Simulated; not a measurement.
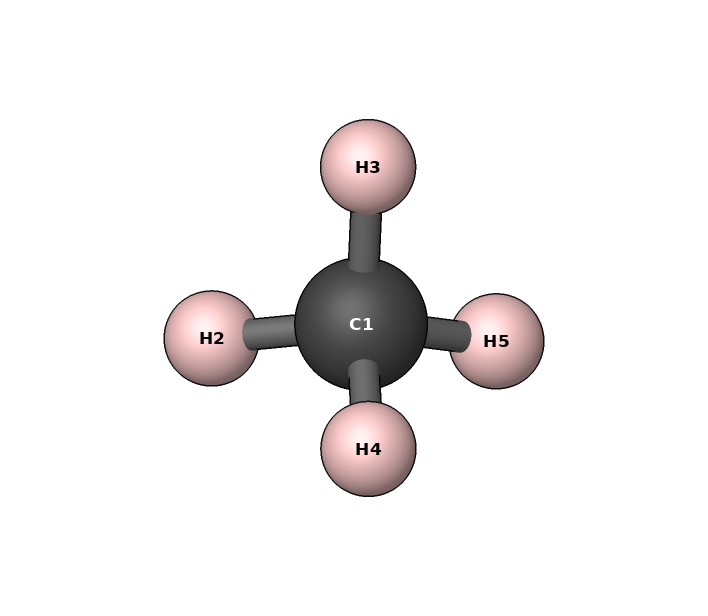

The questions are on Mulliken charges. The computed structure is the end point of a PBE0-D4/def2-TZVP optimisation. Level of theory: RKS PBE0-D4/def2-TZVP.

List the Mulliken charges.

```json
{"atom": "C1", "value (e)": "−0.53"}
{"atom": "H2", "value (e)": "0.13"}
{"atom": "H3", "value (e)": "0.13"}
{"atom": "H4", "value (e)": "0.13"}
{"atom": "H5", "value (e)": "0.13"}
```

Mulliken values depend strongly on the basis set and can even reverse the polarity of a bond.

Cost: the PBE0-D4/def2-TZVP relaxation behind this (5 atoms in its input) needed 0.35 s on 8 threads of Intel Xeon 6975P-C. The host was shared, and the program was a development build.
